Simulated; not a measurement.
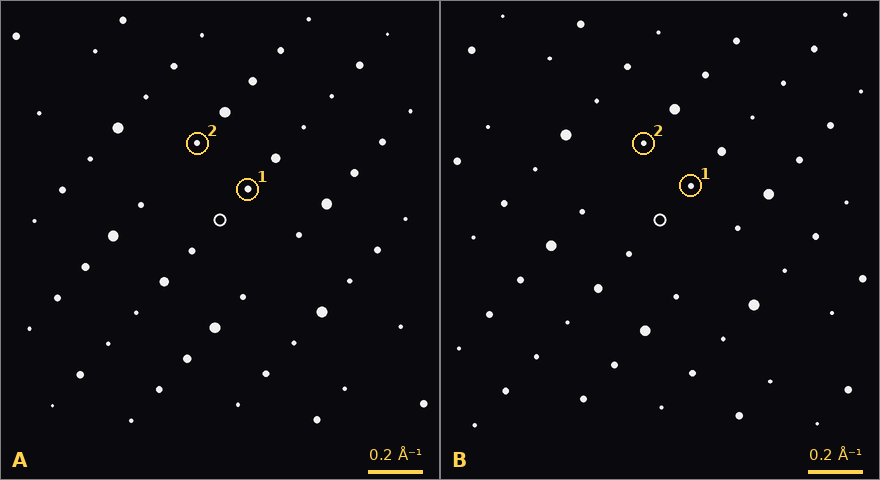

Kinematic electron diffraction patterns (120 kV, B = 0.5 Å², same scale) along [100] of the run's own cell, for the start and the end of one relaxation of Na3C with DFT PBE, scalar-relativistic, plane waves, PAW. k mesh 6×6×10. The start is a generated model structure, and the relaxation ends in the nearest stationary point of its symmetry, not necessarily the ground state. Spot 1 is 0 -1 0 and spot 2 is 0 -1 -1 in both.

Start structure:

```yaml
crystal:
  lattice:
    - [6.75756, 0.00000, 0.00000]
    - [-3.37878, 5.85222, 0.00000]
    - [0.00000, 0.00000, 4.25520]
  atoms:
    - { symbol: Na, position: [0.80583, 0.61166, 0.25000] }
    - { symbol: Na, position: [0.19417, 0.80583, 0.75000] }
    - { symbol: Na, position: [0.38834, 0.19417, 0.25000] }
    - { symbol: Na, position: [0.19417, 0.38834, 0.75000] }
    - { symbol: Na, position: [0.80583, 0.19417, 0.25000] }
    - { symbol: Na, position: [0.61166, 0.80583, 0.75000] }
    - { symbol: C, position: [0.33333, 0.66667, 0.25000] }
    - { symbol: C, position: [0.66667, 0.33333, 0.75000] }
```

Which pattern belongs to the start structure, and which to the relaxed one?

Answer. B is the start: its cell gives d(1) = 5.852 Å, d(2) = 3.442 Å and an angle of 54.0°. A is the relaxed structure, with d(1) = 6.467 Å (+10.5 %), d(2) = 3.358 Å (-2.4 %) and 58.7°.

Name reflections whose intensity changes strongly on relaxation.

Answer. 0 1 0 goes from 6.8 to 16 % of the strongest spot; 0 3 -1 goes from 16 to 29 % of the strongest spot.

What did the relaxation do to the structure and the energy?

Answer. The volume changed by +12.8 % to 23.72 Å³ an atom; with the mean shift removed, the atoms moved by up to 0.10 Å relative to the cell; the space group stayed P6_3/mmc (No. 194); the free energy fell by 8.3 meV an atom. Relaxed cell: a = 7.467 Å, b = 7.467 Å, c = 3.930 Å, α = 90.00°, β = 90.00°, γ = 120.00°.

Run time: the PBE cell relaxation behind this (8 atoms in its input) needed 6 min of wall time on one thread of Arm Neoverse V2, with a peak memory of 0.7 GiB. Command: `dft run input.yaml --threads 1 --pin off --max-ram 2560MiB --backend cpu --events-out ev --progress --plain --runs-dir out`. The host was shared, and the program was a development build.
